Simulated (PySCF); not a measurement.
C$_{4}$H$_{7}$NS (SMILES CN/C=C\C=S)

Input

```
{"job": {"kind": "nmr", "xc": "PBE0", "basis": "pcSseg-1", "pop": false}, "charge": 0, "multiplicity": 1}
C     -1.694740     0.263014    -0.090440
N     -0.689866     0.072327    -1.128182
C      0.355123    -0.804008    -0.788787
C      1.240953    -0.727431     0.229043
C      1.521492     0.396559     1.058160
S      0.892562     1.901360     0.924094
H     -1.337163     0.779887     0.808520
H     -2.505861     0.846480    -0.521965
H     -2.079080    -0.714351     0.197678
H     -0.322992     0.978009    -1.415254
H      0.413154    -1.670946    -1.443275
H      1.901759    -1.573962     0.372904
H      2.304659     0.253063     1.797505
```

Command:

```sh
OMP_NUM_THREADS=1 python ens_run.py task.json out
```

Geometry: GFN2-xTB; a saddle point, not a minimum.

These are results of PySCF 2.14.0, PBE0/pcSseg-1, SCF density, gas phase, non-relativistic, not measurements.

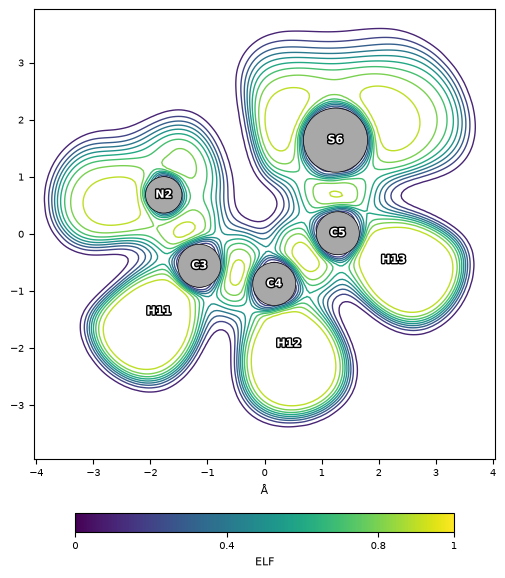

Figure 1. Electron localisation function on the plane of atoms C4, C5 and H13. Grey discs cover the atomic cores.

> What do the fields say about this system?

The section cuts through N, C, S and H sites. C–C (1.35 Å): the ELF peaks at about 0.95 between the atoms (a covalent bond). C–N (1.41 Å): the ELF peaks at about 0.95 between the atoms: localised, covalent bonding. C–S (1.64 Å): the ELF peaks at about 0.90 between the atoms (a covalent bond). C–C (1.42 Å): the ELF peaks at about 0.95 between the atoms: localised, covalent bonding. C–H (1.08 Å): the ELF climbs to about 1 towards the hydrogen, as it does in any bond to H (an ordinary covalent bond to hydrogen). The ELF also peaks beside N2 and S6, away from the bonds: lone-pair regions.

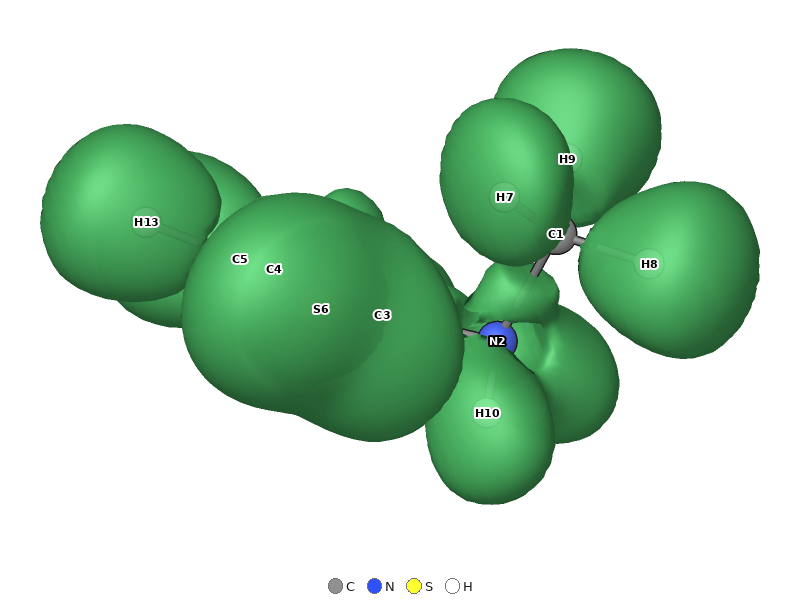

Figure 2. Isosurface of the ELF at 0.75 (green), seen from one side. Core shells and regions of very low density are left out.

> Identify the bonds, lone pairs and shells in this picture.

The ELF exceeds this value in two regions between bonded C–C atoms (shared pairs), one region between bonded C–S atoms (shared pairs), six regions around hydrogen nuclei, one ring or bowl of non-bonding electrons around S and one joined region spread over several atoms (H, N), in which their bonds and any lone pairs are merged.

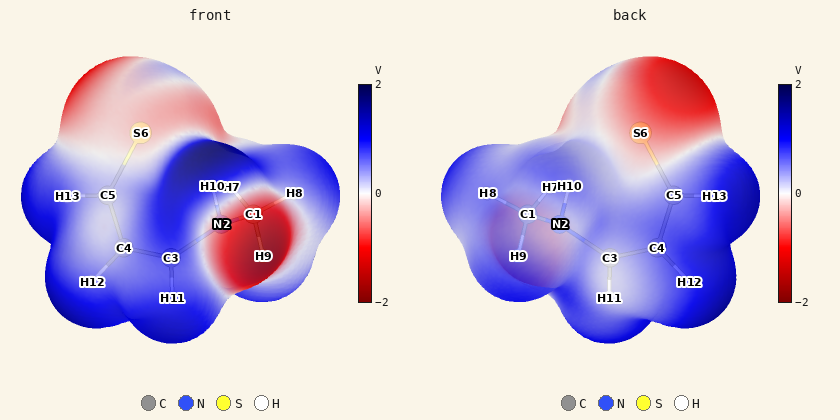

Figure 3. The electrostatic potential painted on the density surface at 0.004 e/bohr³, seen from the front and from behind; the colour scale runs from red (negative) to blue (positive).

> Describe the electrostatic potential map.

The most negative region (about −1.7 V) lies over N2, the most positive (about +1.7 V) over H10. N2 is a likely acceptor of a hydrogen bond.

> What dipole moment does the calculation give?

Its dipole moment is 1.88 D.

Time and hardware: the PBE0/pcSseg-1 NMR shielding run behind this (13 atoms in its input) needed 17 s of wall time on one thread of Intel Xeon Platinum 8488C, with a peak memory of 0.73 GiB. The host was shared with other jobs.
